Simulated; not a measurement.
# Ge5Mo: one candidate of a structure search

Where does this trial cell of Ge5Mo go when cell and atoms are let free?

Computed with an electronic-structure code (DFT PBE, scalar-relativistic, plane waves, PAW, unless a step's input says otherwise).

1 further run of the same task is left out (it didn't finish).

## (1) Starting point

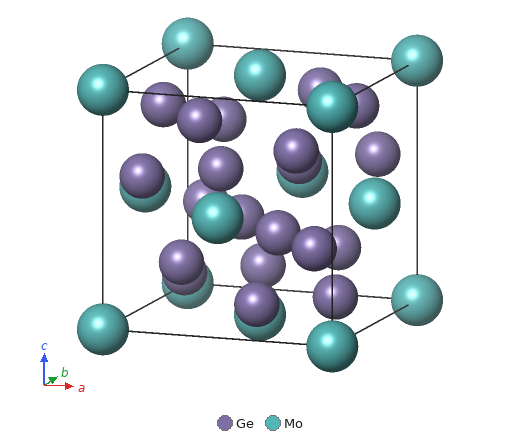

Start, viewed slightly off an axis; germanium purple, molybdenum teal. Atoms on the faces are drawn again on the opposite ones. The cell drawn here is the conventional one.

As a file:

```
CELL_PARAMETERS angstrom
0.00000 3.82014 3.82014
3.82014 0.00000 3.82014
3.82014 3.82014 0.00000
ATOMIC_POSITIONS crystal
Ge 0.75000 0.75000 0.75000
Ge 0.37500 0.37500 0.87500
Ge 0.37500 0.87500 0.37500
Ge 0.87500 0.37500 0.37500
Ge 0.37500 0.37500 0.37500
Mo 0.00000 0.00000 0.00000
```

A structure generator made this guess: species swapped into a database cell of HoCu5 (F-43m, No. 216), with Mo on the Ho sites and Ge on the Cu sites. Its size is a rough estimate.

## (2) The guess as it stands, on a coarse mesh

input.yaml

```yaml
crystal:
  lattice:
    - [0.0, 3.82013517, 3.82013517]
    - [3.82013517, 0.0, 3.82013517]
    - [3.82013517, 3.82013517, 0.0]
  atoms:
    - { symbol: Ge, position: [0.75, 0.75, 0.75] }
    - { symbol: Ge, position: [0.375, 0.375, 0.875] }
    - { symbol: Ge, position: [0.375, 0.875, 0.375] }
    - { symbol: Ge, position: [0.875, 0.375, 0.375] }
    - { symbol: Ge, position: [0.375, 0.375, 0.375] }
    - { symbol: Mo, position: [0.0, 0.0, 0.0] }
basis:
  ecutwfc: 420
kpoints:
  mp_grid: { grid: [4, 4, 4] }
hamiltonian:
  xc: pbe
scf:
  occupations: { method: gaussian, width: 0.1 }
  lower_state_search: "off"
output:
  forces: true
  stress: true
  eigenvalues: true
```

Started as:

```
$ dft run input.yaml --threads 1 --pin off --max-ram 2560MiB --backend cpu --events-out ev --progress --plain --runs-dir out
```

The log of the run, shortened:

```text
[...]
SCF converged after 7 iterations
Free energy (F): -26427.020414 eV
[...]
E sigma→0 (E₀):  -26427.009550 eV
Entropy (-TS):   -0.021728 eV (-3.621 meV/atom)
Fermi energy:    12.345489 eV
[...]
--- Forces (eV/Å), atoms counted from 1 ---
  atom   1  Ge     0.00000000    -0.00000000    -0.00000000
  atom   2  Ge     0.18354176     0.18354176    -0.18354176
  atom   3  Ge     0.18354176    -0.18354176     0.18354176
  atom   4  Ge    -0.18354176     0.18354176     0.18354176
  atom   5  Ge    -0.18354176    -0.18354176    -0.18354176
  atom   6  Mo     0.00000000     0.00000000     0.00000000
[...]
--- Stress (GPa, compression-positive) ---
       -1.527868       0.000000       0.000000
        0.000000      -1.527868      -0.000000
        0.000000      -0.000000      -1.527868
  P = ⅓ Tr σ = -1.5279 GPa (-15.279 kbar)
--- Band table (eV; the first three rows and the last of 8) ---
[...]
```

Run time: 7 s. Hardware: 1 thread of Intel Xeon at 2.50GHz (Skylake/Cascade Lake), shared host; peak memory 0.37 GiB.

The probe gives pressure -1.5 GPa, largest force 0.32 eV/Å, gap on this mesh none (metal). The coarse relaxation is skipped.

## (3) Spin check on a coarse mesh

input.yaml, as its differences from that of step 2:

```diff
@@ -11,3 +11,3 @@
     - { symbol: Ge, position: [0.375, 0.375, 0.375] }
-    - { symbol: Mo, position: [0.0, 0.0, 0.0] }
+    - { symbol: Mo, position: [0.0, 0.0, 0.0], spin: 1.0 }
 basis:
@@ -25 +25,4 @@
   eigenvalues: true
+  populations: true
+magnetization:
+  spin_polarized: true
```

Started as:

```
$ dft run input.yaml --threads 1 --pin off --max-ram 2560MiB --backend cpu --events-out ev --progress --plain --runs-dir out
```

The log of the run, shortened:

```text
[...]
SCF converged after 30 iterations
Magnetization: 0.3685 μB (42.1843 up, 41.8157 down)
Absolute magnetization: 0.6515 μB (∫|ρ↑−ρ↓|, with the PAW one-centre terms)
Spin contamination: 0.0358 ħ² per cell (⟨S²⟩ above its minimum at these occupations)
Per-site moments (μB) at R_I (Å): [(-0.036835029693416184, 1.306589110130962), (-0.010330408030318221, 1.1142629370494426), (-0.01033040803031815, 1.1142629370494426), (-0.01033040803031817, 1.1142629370494426), (-0.010330408030318065, 1.1142629370494426), (0.4633924382905294, 1.3065891101309617)]
Free energy (F): -26427.023910 eV
[...]
E sigma→0 (E₀):  -26427.015098 eV
Entropy (-TS):   -0.017624 eV (-2.937 meV/atom)
Fermi energy:    12.355320 eV
[...]
--- Forces (eV/Å), atoms counted from 1 ---
  atom   1  Ge     0.00000000    -0.00000000     0.00000000
  atom   2  Ge     0.18316098     0.18316098    -0.18316098
  atom   3  Ge     0.18316098    -0.18316098     0.18316098
  atom   4  Ge    -0.18316098     0.18316098     0.18316098
  atom   5  Ge    -0.18316098    -0.18316098    -0.18316098
  atom   6  Mo     0.00000000     0.00000000     0.00000000
[...]
--- Stress (GPa, compression-positive) ---
       -1.461694       0.000000       0.000000
        0.000000      -1.461694       0.000000
        0.000000       0.000000      -1.461694
  P = ⅓ Tr σ = -1.4617 GPa (-14.617 kbar)
--- Band table (eV; the first three rows and the last of 16) ---
[...]
--- Löwdin populations: 6 sites ---
  site symbol       q [e]    m [muB]
     0     Ge     14.0893    -0.0587
     1     Ge     13.9812    -0.0218
     2     Ge     13.9812    -0.0218
     3     Ge     13.9812    -0.0218
     4     Ge     13.9812    -0.0218
     5     Mo     13.7329     0.5200
  spilling = 0.003012 (of n_electrons = 84.000000)
```

Run time: 36 s. Hardware: 1 thread of Intel Xeon at 2.50GHz (Skylake/Cascade Lake), shared host; peak memory 0.43 GiB.

Per atom:

```tsv
atom	moment in the atom's sphere (μB)	Löwdin electrons
Ge1	-0.04	14.09
Ge2	-0.01	13.98
Ge3	-0.01	13.98
Ge4	-0.01	13.98
Ge5	-0.01	13.98
Mo6	0.46	13.73
```

The Löwdin counts miss 0.25 of the 84 electrons, which the atomic orbitals do not span, so they are no charges.

The same cell is solved with trial moments on Mo. The largest site moment that stays is 0.46 μB and the cell's total 0.37 μB. The workflow keeps spin only above 0.25 μB on a site, so spin is kept from here on.

## (4) Full relaxation

input.yaml, as its differences from that of step 3:

```diff
@@ -11,3 +11,3 @@
     - { symbol: Ge, position: [0.375, 0.375, 0.375] }
-    - { symbol: Mo, position: [0.0, 0.0, 0.0], spin: 1.0 }
+    - { symbol: Mo, position: [0.0, 0.0, 0.0], spin: 0.51 }
 basis:
@@ -15,3 +15,3 @@
 kpoints:
-  mp_grid: { grid: [4, 4, 4] }
+  mp_grid: { grid: [8, 8, 8] }
 hamiltonian:
@@ -20,3 +20,2 @@
   occupations: { method: gaussian, width: 0.1 }
-  lower_state_search: "off"
 output:
@@ -26,3 +25,12 @@
   populations: true
+  write_density: true
+  write_potential: true
+  elf: true
+  volumetric_format: npy
 magnetization:
   spin_polarized: true
+relax:
+  adjacent_minimum: "off"
+  f_tol: 0.01
+  max_steps: 80
+  cell: { stress_tol: 0.05 }
```

Started as:

```
$ dft run input.yaml --threads 1 --pin off --max-ram 2560MiB --backend cpu --events-out ev --progress --plain --runs-dir out
```

The log of the run:

```text
Warning: RAYON_NUM_THREADS=1 ignored (pool sized by the plan → 1); use --threads N
Engine: dft, x86_64-unknown-linux-gnu
Pseudopotentials: kind: paw
Pseudopotential: Ge, paw, valence charge 14, recommended cutoff 420 eV (normal), Ge.paw
Pseudopotential: Mo, paw, valence charge 14, recommended cutoff 420 eV (normal), Mo.paw
Functional definition: PBE
  parameter kappa = 0.804
  parameter beta = 0.06672455060314922
  exchange = pbe_x(kappa = kappa, mu = beta*pi^2/3)
  correlation = pbe_c(beta = beta)
Crystal: 6 atoms, lattice volume = 111.498 Å³
Basis set: ecut = 420 eV, 2109 PW (Γ), exchange–correlation on 80×80×80 points (8 copies of the dense FFT grid, shifted against one another)
Bands: 51, of which v1, the nominal top of the filled ones, is band 42 counted from 1 (41 counted from 0)
Symmetry: 24 space group operations
Space group: F-43m (ITA 216), of the structure as read, at distance tolerance 4.8e-5 Å
Magnetic group: BNS 216.74 (UNI 1576), of the structure as read, at distance tolerance 4.8e-5 Å
k-points: 29 of 512 (time reversal used)
Non-local potential: Ge, projectors of the file, l = 0: 2, l = 1: 2, l = 2: 3, l = 3: 1
Non-local potential: Mo, projectors of the file, l = 0: 3, l = 1: 2, l = 2: 2, l = 3: 1
PAW form: soft (Blöchl's): semilocal exchange-correlation on the pseudo side does not see the compensation charge
PAW one-centre angular grid: Ge, 590 points (default); XC on 64 Gauss nodes
PAW one-centre angular grid: Mo, 590 points (default); XC on 64 Gauss nodes
Initial density: superposition of atomic densities (chi_scale 0.1, normalization cell)
Starting moments: Σ|m| = 0.51 μB on 1 of 6 sites
Initial wavefunctions: pseudopotential atomic-orbital guess
Functional: x = pbe(κ = 0.804, μ = 0.2195149727645171), c = pbe(β = 0.06672455060314922)
SCF iter   1: F=—  HF=-26427.425884 eV  |F-HF|=—  |Δ(HF+E_count)|=         —  Δρ=1.96e-2 (↑1.96e-2 ↓1.93e-2)  dr2=3.22e0  dr2_m=4.69e-4  M=0.457 μB ∫|m|=0.539 μB  β_m=0.30  ethr=3.10e-3  ⟨swp⟩=5.8  Hψ=9571  notcnv=0
Mixer restart at iter 1: flushing history
preconditioner: auto → Kerker (q_TF=auto, 2.603 Å⁻¹)  [metal: Δε(μ)=0.032 eV  Ē_g=20.049 eV  σ=0.100 eV  W_gap=0.18  n_scr=26 (ndim 8)  ℏωp=30.7 eV  f_vac=0.000  D(μ)=4.67/eV (n_scr^D=50)]
spin=Collinear: Kerker preconditioning applied to the charge; magnetization (m = ρ↑ − ρ↓) channel mixes plain (no charge-response kernel on spin).
SCF iter   2: F=—  HF=-26427.323191 eV  |F-HF|=—  |Δ(HF+E_count)|=   1.03e-1  Δρ=1.37e-2 (↑1.33e-2 ↓1.37e-2)  dr2=1.56e0  dr2_m=2.54e-4  M=0.450 μB ∫|m|=0.551 μB  β_m=0.61  ethr=3.10e-3  ⟨swp⟩=2.0  Hψ=3777  notcnv=0  defer=82
SCF iter   3: F=—  HF=-26427.041581 eV  |F-HF|=—  |Δ(HF+E_count)|=   2.82e-1  Δρ=3.85e-3 (↑3.85e-3 ↓3.35e-3)  dr2=6.20e-2  dr2_m=1.90e-4  M=0.419 μB ∫|m|=0.587 μB  β_m=0.81  ethr=1.85e-3  ⟨swp⟩=2.1  Hψ=5735  notcnv=0  defer=130
SCF iter   4: F=—  HF=-26427.109645 eV  |F-HF|=—  |Δ(HF+E_count)|=         —  Δρ=2.90e-3 (↑2.90e-3 ↓1.77e-3)  dr2=1.64e-2  dr2_m=3.77e-3  M=0.517 μB ∫|m|=0.714 μB  β_m=0.81  ethr=7.38e-5  ⟨swp⟩=2.1  Hψ=6244  notcnv=0  defer=126
Mixer restart at iter 4: flushing history
SCF iter   5: F=—  HF=-26427.110496 eV  |F-HF|=—  |Δ(HF+E_count)|=   8.51e-4  Δρ=2.27e-3 (↑2.27e-3 ↓1.66e-3)  dr2=6.87e-3  dr2_m=3.37e-3  M=0.593 μB ∫|m|=0.819 μB  β_m=0.90  ethr=1.95e-5  ⟨swp⟩=2.0  Hψ=5100  notcnv=0  defer=126
SCF iter   6: F=—  HF=-26427.109719 eV  |F-HF|=—  |Δ(HF+E_count)|=   7.77e-4  Δρ=1.93e-3 (↑1.62e-3 ↓1.93e-3)  dr2=6.11e-4  dr2_m=3.02e-3  M=0.675 μB ∫|m|=0.926 μB  β_m=0.93  ethr=8.17e-6  ⟨swp⟩=2.0  Hψ=5166  notcnv=0  defer=126
SCF iter   7: F=—  HF=-26427.110711 eV  |F-HF|=—  |Δ(HF+E_count)|=   9.92e-4  Δρ=1.41e-3 (↑8.41e-4 ↓1.41e-3)  dr2=1.74e-3  dr2_m=1.26e-3  M=0.781 μB ∫|m|=1.074 μB  β_m=0.97  ethr=7.28e-7  ⟨swp⟩=2.0  Hψ=5434  notcnv=0  defer=126
SCF iter   8: F=—  HF=-26427.110597 eV  |F-HF|=—  |Δ(HF+E_count)|=   1.15e-4  Δρ=8.33e-4 (↑8.33e-4 ↓1.99e-4)  dr2=1.36e-3  dr2_m=2.46e-4  M=0.824 μB ∫|m|=1.149 μB  β_m=0.99  ethr=7.28e-7  ⟨swp⟩=2.2  Hψ=5423  notcnv=0  defer=126
SCF iter   9: F=—  HF=-26427.110766 eV  |F-HF|=—  |Δ(HF+E_count)|=   1.69e-4  Δρ=1.45e-4 (↑1.05e-4 ↓1.45e-4)  dr2=1.18e-4  dr2_m=2.80e-6  M=0.863 μB ∫|m|=1.210 μB  β_m=0.99  ethr=7.28e-7  ⟨swp⟩=2.0  Hψ=4581  notcnv=0  defer=126
SCF iter  10: F=—  HF=-26427.110749 eV  |F-HF|=—  |Δ(HF+E_count)|=   1.71e-5  Δρ=5.20e-5 (↑5.20e-5 ↓3.78e-5)  dr2=9.99e-6  dr2_m=2.08e-7  M=0.860 μB ∫|m|=1.206 μB  β_m=0.78  ethr=1.40e-7  ⟨swp⟩=2.0  Hψ=4908  notcnv=0  defer=126
SCF iter  11: F=—  HF=-26427.110740 eV  |F-HF|=—  |Δ(HF+E_count)|=   8.34e-6  Δρ=3.15e-5 (↑3.15e-5 ↓2.90e-5)  dr2=3.61e-7  dr2_m=8.68e-7  M=0.859 μB ∫|m|=1.204 μB  β_m=0.89  ethr=1.19e-8  ⟨swp⟩=2.0  Hψ=5174  notcnv=0  defer=126
SCF iter  12: F=—  HF=-26427.110740 eV  |F-HF|=—  |Δ(HF+E_count)|=   9.80e-8  Δρ=1.67e-5 (↑1.48e-5 ↓1.67e-5)  dr2=2.05e-8  dr2_m=2.52e-7  M=0.862 μB ∫|m|=1.209 μB  β_m=0.94  ethr=4.30e-10  ⟨swp⟩=2.3  Hψ=5466  notcnv=0  defer=126
SCF iter  13: F=—  HF=-26427.110740 eV  |F-HF|=—  |Δ(HF+E_count)|=   1.80e-8  Δρ=3.33e-6 (↑1.35e-6 ↓3.33e-6)  dr2=1.80e-8  dr2_m=5.05e-9  M=0.861 μB ∫|m|=1.208 μB  β_m=0.89  ethr=2.44e-11  ⟨swp⟩=2.8  Hψ=5631  notcnv=0  defer=126
SCF iter  14: F=-26427.110740 eV  HF=-26427.110740 eV  |F-HF|=4.90e-9  |Δ(HF+E_count)|=   1.53e-9  Δρ=9.88e-7 (↑4.05e-7 ↓9.88e-7)  dr2=5.48e-9  dr2_m=1.31e-10  M=0.861 μB ∫|m|=1.208 μB  ethr=2.15e-11  ⟨swp⟩=10.0  Hψ=15906  notcnv=0
SCF 1 converged in 14 iterations: F = -26427.110740 eV  dr2 = 5.48e-9
relax step   1: F+E_penalty+E_count = -26427.11074047 eV  Δ(F+E_penalty+E_count) = +0.000e0 eV  max|allowed force component| = 1.156e-1 eV/Å  Δτ_max = 0.0000 Å  P = -1.525 GPa  Ω = 111.498 Å³  (14 SCF iters, dr2 threshold 1.00e-7 eV, accepted)
[... 19 lines left out ...]
relax step   2: F+E_penalty+E_count = -26427.12519712 eV  Δ(F+E_penalty+E_count) = -1.446e-2 eV  max|allowed force component| = 2.184e-2 eV/Å  Δτ_max = 0.0112 Å  P = +0.361 GPa  Ω = 108.832 Å³  energy of the carried Pulay correction = +5.280e-4 eV  (11 SCF iters, dr2 threshold 6.00e-7 eV, accepted)
[... 14 lines left out ...]
relax step   3: F+E_penalty+E_count = -26427.12575501 eV  Δ(F+E_penalty+E_count) = -5.579e-4 eV  max|allowed force component| = 1.701e-3 eV/Å  Δτ_max = 0.0017 Å  P = -0.016 GPa  Ω = 109.334 Å³  energy of the carried Pulay correction = +4.276e-4 eV  (9 SCF iters, dr2 threshold 3.26e-7 eV, accepted)
[... 15 lines left out ...]
relax step   4: F+E_penalty+E_count = -26427.12534566 eV  Δ(F+E_penalty+E_count) = +4.094e-4 eV  max|allowed force component| = 1.703e-3 eV/Å  Δτ_max = 0.0000 Å  P = -0.015 GPa  Ω = 109.334 Å³  stress off target by 1.49e-2 GPa  SCF on the basis re-selected at this cell (its energy is not comparable with the rows above)  (9 SCF iters)
basis re-selected at this cell: Δ(F+E_penalty+E_count) = +4.094e-4 eV, ΔP = +0.001 GPa vs the last step (what re-selecting the basis moved, of the pressure what is left beyond the Pulay correction that the steps carried, after the strain that the cell walked since its last selection, with what the two solves' SCF thresholds leave and, on support functions, any second-order correction that the steps lacked; it is no measure of the basis error at this ecutwfc). The dense FFT grid was sized anew with the basis: this SCF ran on 36×36×36 points, the steps before it on 40×40×40, so part of this shift can come from that change (see relax.cell in the input reference). This SCF's stress stands 1.49e-2 GPa from its target on what of the cell is left free (relax.cell.stress_tol is 5.00e-2 GPa) and its largest allowed force component is 1.70e-3 eV/Å (relax.f_tol is 1.00e-2 eV/Å): within both
SCF converged after 9 iterations
Magnetization: 0.7403 μB (42.3701 up, 41.6299 down)
Absolute magnetization: 1.0302 μB (∫|ρ↑−ρ↓|, with the PAW one-centre terms)
Spin contamination: 0.0562 ħ² per cell (⟨S²⟩ above its minimum at these occupations)
Per-site moments (μB) at R_I (Å): [(-0.047019190163253614, 1.2987619538506776), (-0.005240702328046901, 1.1006807426410112), (-0.005240702328047296, 1.1006807426410112), (-0.005240702328047046, 1.1006807426410112), (-0.005240702328046979, 1.1006807426410112), (0.7836812475650327, 1.2974129973491282)]
Free energy (F): -26427.125346 eV
Harris-Foulkes:  -26427.125346 eV  (|F-HF|=4.73e-11)
Internal energy: -26427.105833 eV  (E = F + TS)
E sigma→0 (E₀):  -26427.115589 eV
Entropy (-TS):   -0.019513 eV (-3.252 meV/atom)
Fermi energy:    12.715545 eV
--- Per-component energies (eV) ---
  E_band       = -629.352706
  E_kinetic    = 992.267867
  E_local      = -11595.246884  (includes V_loc(G=0)·N_el)
  E_nonlocal   = 2223.949911
  E_hartree    = 4989.770075
  E_xc         = -560.814149
  E_vxc        = -550.732313  (∫ρ·V_xc dr)
  E_paw        = -13284.987483  (= ΣΔE_a)
  E_vpaw       = -1679.133023  (= ΣTr[D̂ρ^β])
  E_aug_tail   = 0.001573  (compensation charges beyond the density's cutoff)
  E_ewald      = -9192.046743
  E_smearing   = -0.019513  (= −TS)
  E_closure    = -0.000000  (closes the sum)
  Σ components = -26427.125346   (vs F -26427.125346, Δ=0.00e0)
--- Forces (eV/Å), atoms counted from 1 ---
  atom   1  Ge     0.00000000     0.00000000    -0.00000000
  atom   2  Ge     0.00170264     0.00170264    -0.00170264
  atom   3  Ge     0.00170264    -0.00170264     0.00170264
  atom   4  Ge    -0.00170264     0.00170264     0.00170264
  atom   5  Ge    -0.00170264    -0.00170264    -0.00170264
  atom   6  Mo     0.00000000     0.00000000     0.00000000
  max |Σ_I F_I| component: 3.55e-17 eV/Å
--- Stress (GPa, compression-positive) ---
       -0.014941       0.000000       0.000000
        0.000000      -0.014941      -0.000000
        0.000000      -0.000000      -0.014941
  P = ⅓ Tr σ = -0.0149 GPa (-0.149 kbar)
--- Band table (eV; the first three rows and the last of 58) ---
  k-point 0 ↑: bands = ["-48.6114", "-22.6983", "-22.6983", "-22.6983", "-12.3071", "-12.2237", "-12.2237", "-12.2237", "-12.2145", "-12.2145", "-12.0982", "-12.0982", "-12.0982", "-12.0335", "-12.0335", "-12.0335", "-12.0302", "-12.0302", "-12.0225", "-12.0225", "-12.0225", "-11.9445", "-11.9445", "-11.9445", "-11.9157", "-11.9157", "-11.9157", "-11.9155", "-11.9155", "-0.7646", "5.4892", "6.2890", "6.2890", "6.2890", "6.6147", "8.0445", "8.0445", "8.0445", "9.4972", "9.4972", "12.5049", "12.5049", "12.5049", "13.6844", "13.6844", "13.6844", "14.6058", "14.6058", "14.7622", "19.4519", "19.4519"]
[... 3 lines left out ...]
--- Relaxed structure (3 steps of the walk, 3 accepted, 1 SCFs on fresh bases) ---
  F+E_penalty+E_count = -26427.12534566 eV   max|allowed force component| = 1.703e-3 eV/Å   (the final SCF, on the basis selected at the relaxed cell)
  cell:  # Å, volume = 109.3340 Å³
    - [-7.579365898932191e-34, 3.7952621524526733, 3.7952621524526733]
    - [3.7952621524526733, -3.630452573438107e-34, 3.7952621524526733]
    - [3.7952621524526733, 3.7952621524526733, -8.279979553455335e-34]
  atoms:
    - { symbol: Ge, position: [0.75, 0.75, 0.75] }
    - { symbol: Ge, position: [0.3742855523032694, 0.3742855523032694, 0.877143343090192] }
    - { symbol: Ge, position: [0.3742855523032694, 0.877143343090192, 0.3742855523032693] }
    - { symbol: Ge, position: [0.877143343090192, 0.3742855523032694, 0.3742855523032693] }
    - { symbol: Ge, position: [0.3742855523032694, 0.3742855523032694, 0.3742855523032694] }
    - { symbol: Mo, position: [-4.257187733826305e-20, -4.2571877338263723e-20, -7.09531288971056e-20] }
--- Löwdin populations: 6 sites ---
  site symbol       q [e]    m [muB]
     0     Ge     14.0782    -0.0751
     1     Ge     13.9840    -0.0182
     2     Ge     13.9840    -0.0182
     3     Ge     13.9840    -0.0182
     4     Ge     13.9840    -0.0182
     5     Mo     13.7257     0.8901
  spilling = 0.003095 (of n_electrons = 84.000000)
```

Wall time 4.2 min (1 thread of Intel Xeon at 2.50GHz (Skylake/Cascade Lake), shared host); peak memory 0.57 GiB.

Step by step:

```
step  E - E(step 1) (eV/cell)  largest force component (eV/Å)  pressure (GPa)  volume (Å³)
   1                   0.0000                          0.1156           -1.53       111.50
   2                  -0.0145                          0.0218            0.36       108.83
   3                  -0.0150                          0.0017           -0.02       109.33
   4                  -0.0146                          0.0017           -0.01       109.33
```

Step 1 is the start. Step 4 repeats the geometry before it on a plane-wave basis chosen anew for that cell, so its energy need not be comparable with the rows above.

Lengths and angles in the start's conventional setting:

|  | before | after | change |
| --- | --- | --- | --- |
| a (Å) | 7.640 | 7.591 | -0.7 % |
| b (Å) | 7.640 | 7.591 | -0.7 % |
| c (Å) | 7.640 | 7.591 | -0.7 % |
| volume (Å³/atom) | 18.58 | 18.22 | -1.9 % |
| shortest distance (Å) | 2.701 | 2.668 | -1.2 % |
| space group (0.01 Å) | F-43m | F-43m | same |

The run keeps the 24 symmetry operations of the start, so it could not have lowered the symmetry.

By site:

```tsv
atom	moment in the atom's sphere (μB)	Löwdin electrons
Ge1	-0.05	14.08
Ge2	-0.01	13.98
Ge3	-0.01	13.98
Ge4	-0.01	13.98
Ge5	-0.01	13.98
Mo6	0.78	13.73
```

The Löwdin counts miss 0.26 of the 84 electrons, which the atomic orbitals do not span, so they are no charges.

Axes a, b and c in the maps are those of this run's conventional cell (a, b, c = 7.591, 7.591, 7.591 Å).

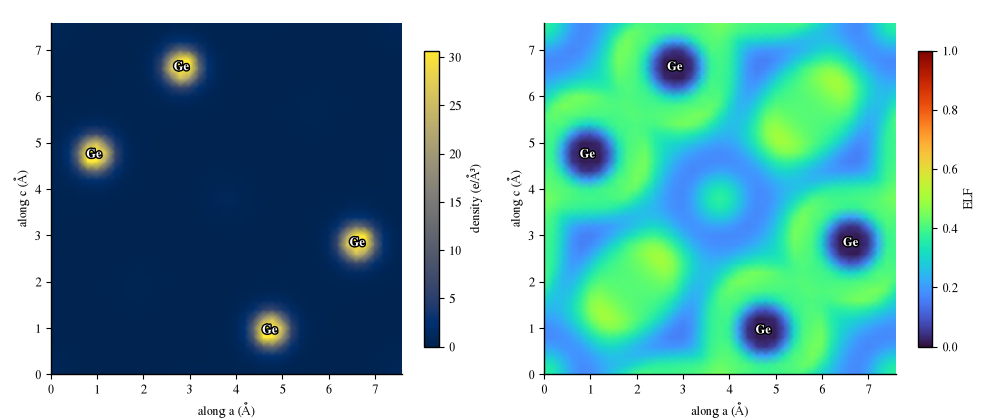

Density (left) and ELF (right) in a lattice plane of the grid's cell (edges 7.59 and 7.59 Å, at 0.126 of the third edge), which holds Ge. Only atoms in the plane are labelled; the density scale stops at 30.69 e/Å³. Both are smooth fields of the valence electrons: close to the nuclei they are not physical.

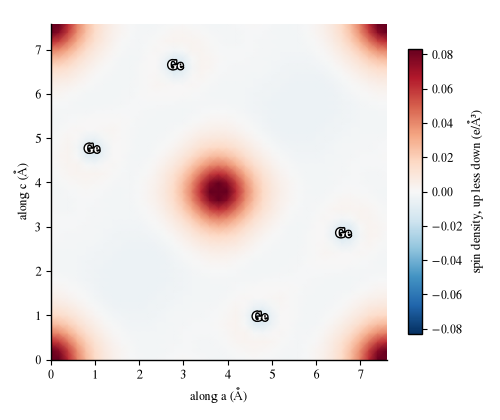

Spin density in a lattice plane of the grid's cell (edges 7.59 and 7.59 Å, at 0.126 of the third edge), which holds Ge.

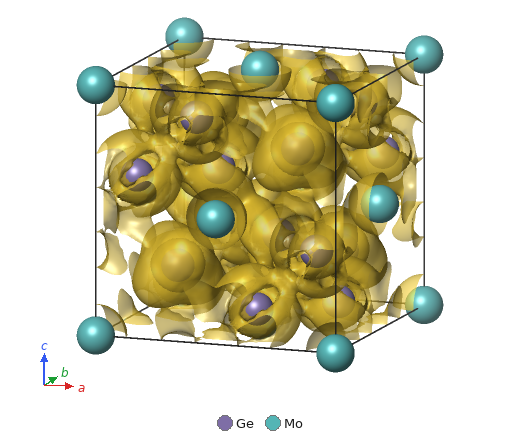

Surface of ELF = 0.40, drawn in one cell.

Outside the cores ELF peaks at 0.53 on the Ge–Mo line, 1.2 Å from Ge; 0.46 on the Ge–Ge line, 1.4 Å from Ge.

(Continued in part 2 of 2.)
